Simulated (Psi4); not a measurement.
# AlHCl2: single-point calculation

System: AlHCl2, SMILES [H][Al]([Cl])[Cl].
Method: CCSD(T)/def2-TZVP, RHF (Psi4 1.11).

The geometry was optimised with HF-3c/MINIX.

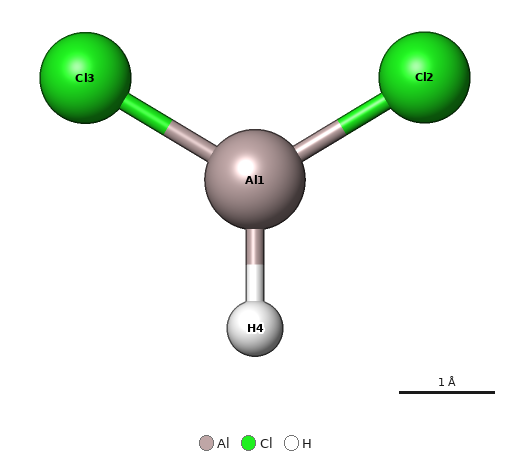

Figure 1. The input geometry (ball-and-stick view, seen at a tilt; atoms are numbered from 1 in the order of the input). Sticks mark near contacts. Bond lengths as drawn: Al–Cl 2.08 Å and Al–H 1.57 Å.

Results in brief:

| quantity | value |
| --- | --- |
| outcome | converged |
| total energy | −1162.179618 hartree |
| SCF energy | −1161.679889 hartree |
| MP2 energy | −1162.118541 hartree |
| CCSD energy | −1162.160357 hartree |
| correlation energy | −0.499729 hartree |
| (T) correction | −0.019262 hartree |
| basis functions | 117 |
| T1 diagnostic | 0.008 |
| HOMO of the SCF reference | −12.56 eV |
| LUMO of the SCF reference | 1.33 eV |
| hardware | 1 thread of Intel Xeon (Sapphire Rapids), 64 GiB of memory available, shared host |
| wall time | 53 s |
| peak memory | 1.3 GiB |

The input (input.dat):
```
memory 1.6 GB

molecule system {
  0 1
  Al    -0.129285    -0.136477    -0.000715
  Cl     1.952223    -0.241542     0.014436
  Cl    -1.008017     1.753373    -0.015672
  H     -1.006218    -1.437756    -0.001011
}

set {
  basis def2-TZVP
  scf_type pk
  num_frozen_docc 15
}

energy("ccsd(t)")
```

Launched with:
```bash
psi4 -n 1 input.dat output.dat
```

Output:
```
Psi4 1.11 release

   => Loading Basis Set <=

    Name: DEF2-TZVP
    Role: ORBITAL
    Keyword: BASIS

         ---------------------------------------------------------
                                   SCF
                              RHF Reference
                        1 Threads,   1525 MiB Core
         ---------------------------------------------------------

  ==> Geometry <==

    Molecular point group: c1
    Full point group: C1

    Geometry (in Angstrom), charge = 0, multiplicity = 1:

       Center              X                  Y                   Z               Mass
    ------------   -----------------  -----------------  -----------------  -----------------
         AL          -0.420475177864    -0.623938027084    -0.000066229300    26.981538530000
         CL           1.661032822136    -0.729003027084     0.015084770700    34.968852682000
         CL          -1.299207177864     1.265911972916    -0.015023229300    34.968852682000
         H           -1.297408177864    -1.925217027084    -0.000362229300     1.007825032230

  Running in c1 symmetry.

  Rotational constants: A =      0.60130  B =      0.07566  C =      0.06720 [cm^-1]
  Rotational constants: A =  18026.47315  B =   2268.15761  C =   2014.66500 [MHz]
  Nuclear repulsion =  165.085356836856732

  Charge       = 0
  Multiplicity = 1
  Electrons    = 48
  Nalpha       = 24
  Nbeta        = 24

  ==> Algorithm <==

  SCF Algorithm Type is PK.
  DIIS enabled.
  MOM disabled.
  Fractional occupation disabled.
  Guess Type is SAD.
  Energy threshold   = 1.00e-08
  Density threshold  = 1.00e-08
  Integral threshold = 1.00e-12

  ==> Primary Basis <==

  Basis Set: DEF2-TZVP
    Blend: DEF2-TZVP
    Number of shells: 43
    Number of basis functions: 117
    Number of Cartesian functions: 132
    Spherical Harmonics?: true
    Max angular momentum: 3

  ==> Integral Setup <==

  Using in-core PK algorithm.
   Calculation information:
      Number of atoms:                   4
      Number of AO shells:              43
      Number of primitives:             87
      Number of atomic orbitals:       132
      Number of basis functions:       117

      Integral cutoff                 1.00e-12
      Number of threads:                 1

  Performing in-core PK
  Using 47658312 doubles for integral storage.
  We computed 359835 shell quartets total.
  Whereas there are 447931 unique shell quartets.

  ==> DiskJK: Disk-Based J/K Matrices <==

    J tasked:                  Yes
    K tasked:                  Yes
    wK tasked:                  No
    Memory [MiB]:             1144
    Schwarz Cutoff:          1E-12

  Minimum eigenvalue in the overlap matrix is 9.1417343898E-03.
  Reciprocal condition number of the overlap matrix is 2.1888280313E-03.
    Using symmetric orthogonalization.

  ==> Pre-Iterations <==

  SCF Guess: Superposition of Atomic Densities via on-the-fly atomic UHF (no occupation information).

   -------------------------
    Irrep   Nso     Nmo
   -------------------------
     A        117     117
   -------------------------
    Total     117     117
   -------------------------

  ==> Iterations <==

                        Total Energy        Delta E     RMS |[F,P]|

   @RHF iter SAD: -1161.11291608397937   -1.16111e+03   0.00000e+00
   @RHF iter   1: -1161.65286700041383   -5.39951e-01   2.42761e-03 DIIS/ADIIS
   @RHF iter   2: -1161.67616439804033   -2.32974e-02   9.11841e-04 DIIS/ADIIS
   @RHF iter   3: -1161.67972315423572   -3.55876e-03   1.09569e-04 DIIS/ADIIS
   @RHF iter   4: -1161.67986503409065   -1.41880e-04   3.45752e-05 DIIS
   @RHF iter   5: -1161.67988717833737   -2.21442e-05   1.02086e-05 DIIS
   @RHF iter   6: -1161.67988922825180   -2.04991e-06   2.54100e-06 DIIS
   @RHF iter   7: -1161.67988934318851   -1.14937e-07   5.18888e-07 DIIS
   @RHF iter   8: -1161.67988934805362   -4.86511e-09   1.11468e-07 DIIS
   @RHF iter   9: -1161.67988934825621   -2.02590e-10   2.54873e-08 DIIS
   @RHF iter  10: -1161.67988934826667   -1.04592e-11   5.78270e-09 DIIS
  Energy and wave function converged.

  ==> Post-Iterations <==

    Orbital Energies [Eh]
    ---------------------

    Doubly Occupied:

       1A   -104.829612     2A   -104.829611     3A    -58.543310
       4A    -10.559417     5A    -10.559413     6A     -8.025929
       7A     -8.025927     8A     -8.025230     9A     -8.025229
      10A     -8.025137    11A     -8.025136    12A     -4.954789
      13A     -3.270714    14A     -3.269298    15A     -3.267965
      16A     -1.097040    17A     -1.083742    18A     -0.603888
      19A     -0.526816    20A     -0.513814    21A     -0.490587
      22A     -0.473366    23A     -0.465130    24A     -0.461415

    Virtual:

      25A      0.048921    26A      0.092513    27A      0.132133
      28A      0.180612    29A      0.212486    30A      0.253169
      31A      0.273018    32A      0.274282    33A      0.292043
      34A      0.294192    35A      0.307842    36A      0.363671
      37A      0.370583    38A      0.466583    39A      0.493784
      40A      0.512422    41A      0.534492    42A      0.553866
      43A      0.568799    44A      0.602970    45A      0.616034
      46A      0.641632    47A      0.664967    48A      0.704340
      49A      0.723745    50A      0.735484    51A      0.738914
      52A      0.739261    53A      0.765743    54A      0.900132
      55A      0.903124    56A      0.936768    57A      0.940479
      58A      0.943893    59A      0.990641    60A      1.020032
      61A      1.105490    62A      1.132994    63A      1.158093
      64A      1.204504    65A      1.252955    66A      1.309390
      67A      1.337009    68A      1.387082    69A      2.013713
      70A      2.098914    71A      2.101824    72A      2.125486
      73A      2.129741    74A      2.138310    75A      2.150890
      76A      2.184565    77A      2.219024    78A      2.224867
      79A      2.232272    80A      2.244270    81A      2.271248
      82A      2.305354    83A      2.310114    84A      2.376692
      85A      2.400527    86A      2.401105    87A      2.407376
      88A      2.413104    89A      2.414514    90A      2.472134
      91A      2.534179    92A      2.553463    93A      2.554758
      94A      2.571627    95A      2.576695    96A      2.578065
      97A      2.624044    98A      2.700241    99A      2.725941
     100A      2.738836   101A      2.750494   102A      2.947028
     103A      3.093612   104A      3.151276   105A      3.269076
     106A      8.038119   107A      9.827102   108A      9.989456
     109A     10.083093   110A     11.489214   111A     11.504725
     112A     11.505997   113A     11.552038   114A     11.761327
     115A     11.780206   116A     25.485534   117A     25.657362

    Final Occupation by Irrep:
              A
    DOCC [    24 ]
    NA   [    24 ]
    NB   [    24 ]

  @RHF Final Energy: -1161.67988934826667

   => Energetics <=

    Nuclear Repulsion Energy =            165.0853568368567323
    One-Electron Energy =               -1937.6254666410031859
    Two-Electron Energy =                 610.8602204558798121
    Total Energy =                      -1161.6798893482664425

Computation Completed

Properties will be evaluated at   0.000000,   0.000000,   0.000000 [a0]

Properties computed using the SCF density matrix

 Multipole Moments:

 ------------------------------------------------------------------------------------
     Multipole            Electronic (a.u.)      Nuclear  (a.u.)        Total (a.u.)
 ------------------------------------------------------------------------------------

 L = 1.  Multiply by 2.5417464519 to convert [e a0] to [Debye]
 Dipole X            :          0.9014818           -1.1575509           -0.2560691
 Dipole Y            :          1.3377207           -1.7176841           -0.3799634
 Dipole Z            :          0.0003911           -0.0003345            0.0000566
 Magnitude           :                                                    0.4581960

 ------------------------------------------------------------------------------------

	total time  =          4 seconds =       0.07 minutes
 MINTS: Wrapper to libmints.

   Calculation information:
      Number of threads:                 1
      Number of atoms:                   4
      Number of AO shells:              43
      Number of SO shells:              43
      Number of primitives:             87
      Number of atomic orbitals:       132
      Number of basis functions:       117

      Number of irreps:                  1
      Integral cutoff                 1.00e-12
      Number of functions per irrep: [ 117 ]

 OEINTS: Overlap, kinetic, potential, dipole, and quadrupole integrals
         stored in file 35.

      Computing two-electron integrals...done
      Computed 18990680 non-zero two-electron integrals.
        Stored in file 33.

	Wfn Parameters:
	--------------------
	Wavefunction         = CCSD_T
	Number of irreps     = 1
	Number of MOs        = 117
	Number of active MOs = 102
	AO-Basis             = NONE
	Semicanonical        = false
	Reference            = RHF
	Print Level          = 1

	IRREP	# MOs	# FZDC	# DOCC	# SOCC	# VIRT	# FZVR
	-----	-----	------	------	------	------	------
	 A	   117	    15	    9	    0	    93	    0
	Transforming integrals...
	IWL integrals will be deleted.
	(OO|OO)...
	Presorting SO-basis two-electron integrals.
	Sorting File: SO Ints (nn|nn) nbuckets = 1
	Constructing frozen core operators
	Starting first half-transformation.
	Sorting half-transformed integrals.
	First half integral transformation complete.
	Starting second half-transformation.
	Two-electron integral transformation complete.
	(OO|OV)...
	Starting second half-transformation.
	Two-electron integral transformation complete.
	(OO|VV)...
	Starting second half-transformation.
	Two-electron integral transformation complete.
	(OV|OO)...
	Starting first half-transformation.
	Sorting half-transformed integrals.
	First half integral transformation complete.
	Starting second half-transformation.
	Two-electron integral transformation complete.
	(OV|OV)...
	Starting second half-transformation.
	Two-electron integral transformation complete.
	(OV|VV)...
	Starting second half-transformation.
	Two-electron integral transformation complete.
	(VV|OO)...
	Starting first half-transformation.
	Sorting half-transformed integrals.
	First half integral transformation complete.
	Starting second half-transformation.
	Two-electron integral transformation complete.
	(VV|OV)...
	Starting second half-transformation.
	Two-electron integral transformation complete.
	(VV|VV)...
	Starting second half-transformation.
	Two-electron integral transformation complete.
	Frozen core energy     =  -1273.29342428081964

	Size of irrep 0 of <ab|cd> integrals:     74.805 (MW) /    598.442 (MB)
	Total:                                    74.805 (MW) /    598.442 (MB)

	Size of irrep 0 of <ia|bc> integrals:      7.239 (MW) /     57.914 (MB)
	Total:                                     7.239 (MW) /     57.914 (MB)

	Size of irrep 0 of tijab amplitudes:       0.701 (MW) /      5.605 (MB)
	Total:                                     0.701 (MW) /      5.605 (MB)

	Nuclear Rep. energy          =    165.08535683685673
	SCF energy                   =  -1161.67988934826667
	One-electron energy          =    -95.51205005599530
	Two-electron energy          =     42.04022815169813
	Reference energy             =  -1161.67988934826008

	total time  =         13 seconds =       0.22 minutes
            **************************
            *                        *
            *        CCENERGY        *
            *                        *
            **************************

    Nuclear Rep. energy (wfn)     =  165.085356836856732
    SCF energy          (wfn)     = -1161.679889348266670
    Reference energy    (file100) = -1161.679889348260076

    Input parameters:
    -----------------
    Wave function   =     CCSD_T
    Reference wfn   =     RHF
    Brueckner       =     No
    Memory (Mbytes) =     1600.0
    Maxiter         =     50
    R_Convergence   =     1.0e-07
    E_Convergence   =     1.0e-06
    Restart         =     Yes
    DIIS            =     Yes
    AO Basis        =     NONE
    ABCD            =     NEW
    Cache Level     =     2
    Cache Type      =     LOW
    Print Level     =     1
    Num. of threads =     1
    # Amps to Print =     10
    Print MP2 Amps? =     No
    Analyze T2 Amps =     No
    Print Pair Ener =     No
    Local CC        =     No
    SCS-MP2         =     False
    SCSN-MP2        =     False
    SCS-CCSD        =     False

MP2 correlation energy -0.4386515654772822
                Solving CC Amplitude Equations
                ------------------------------
  Iter             Energy              RMS        T1Diag      D1Diag    New D1Diag    D2Diag
  ----     ---------------------    ---------   ----------  ----------  ----------   --------
     0        -0.438651565477282    0.000e+00    0.000000    0.000000    0.000000    0.130800
     1        -0.468898763662593    5.792e-02    0.005835    0.013988    0.013988    0.140904
     2        -0.479571319736419    1.788e-02    0.006786    0.016028    0.016028    0.149320
     3        -0.480590750708277    6.105e-03    0.007800    0.019182    0.019182    0.151285
     4        -0.480460943315621    1.761e-03    0.008178    0.020383    0.020383    0.151816
     5        -0.480466616739589    5.583e-04    0.008301    0.020871    0.020871    0.151887
     6        -0.480467942367749    1.823e-04    0.008339    0.021037    0.021037    0.151880
     7        -0.480466758525285    5.239e-05    0.008344    0.021075    0.021075    0.151876
     8        -0.480467407088496    1.649e-05    0.008345    0.021088    0.021088    0.151878
     9        -0.480467320776750    5.215e-06    0.008345    0.021092    0.021092    0.151879
    10        -0.480467221619886    1.654e-06    0.008345    0.021092    0.021092    0.151878
    11        -0.480467270005285    4.798e-07    0.008345    0.021092    0.021092    0.151878
    12        -0.480467276949985    1.372e-07    0.008345    0.021093    0.021093    0.151878
    13        -0.480467281326129    4.695e-08    0.008345    0.021093    0.021093    0.151878

    Iterations converged.

    Largest TIA Amplitudes:
              5   0         0.0187214322
              2   1         0.0155219636
              4   6        -0.0082234185
              8   1         0.0067111533
              5   8         0.0065689077
              7   2        -0.0063377931
              3   2         0.0061870866
              2   4         0.0053005621
              5   5         0.0050742963
              3  25         0.0042541430

    Largest TIjAb Amplitudes:
      8   8   1   1        -0.0198629870
      6   6  20  20        -0.0194677910
      4   4   6   6        -0.0181785403
      7   7  20  20        -0.0177126609
      5   5  20  20        -0.0174694185
      3   3  12  12        -0.0174023753
      6   6  19  19        -0.0167114428
      7   7  15  15        -0.0163891539
      2   2   0   0        -0.0163733629
      5   5  19  19        -0.0163027669

    SCF energy       (wfn)                    = -1161.679889348266670
    Reference energy (file100)                = -1161.679889348260076

    Opposite-spin MP2 correlation energy      =   -0.332233665977128
    Same-spin MP2 correlation energy          =   -0.106417899500155
    Singles MP2 correlation energy            =   -0.000000000000000
    MP2 correlation energy                    =   -0.438651565477282
      * MP2 total energy                      = -1162.118540913737434

    Opposite-spin CCSD correlation energy     =   -0.378587360638063
    Same-spin CCSD correlation energy         =   -0.101879920688066
    Singles CCSD correlation energy           =    0.000000000000000
    CCSD correlation energy                   =   -0.480467281326129
      * CCSD total energy                     = -1162.160356629586204

            **************************
            *                        *
            *        CCTRIPLES       *
            *                        *
            **************************

    Wave function   =    CCSD_T
    Reference wfn   =      RHF

    Nuclear Rep. energy (wfn)                =  165.085356836856732
    SCF energy          (wfn)                = -1161.679889348266670
    Reference energy    (file100)            = -1161.679889348260076
    CCSD energy         (file100)            =   -0.480467281326129
    Total CCSD energy   (file100)            = -1162.160356629586204

    Number of ijk index combinations:              165
    Approx. words needed per explicit thread:         3217428
    Number of threads for explicit ijk threading:    1

    MKL num_threads set to 1 for explicit threading.

    (T) energy                                =   -0.019261732077008
      * CCSD(T) total energy                  = -1162.179618361663188

    Psi4 run time: 0:00:51.09
```

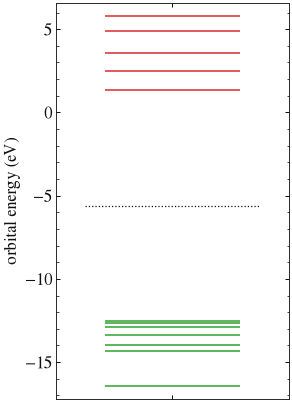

Figure 2. Orbital energies near the frontier (SCF reference); the dotted line parts filled from empty levels, and levels within 0.02 eV of each other stand side by side. Highest filled −12.56 eV, lowest empty 1.33 eV, 13.89 eV apart.
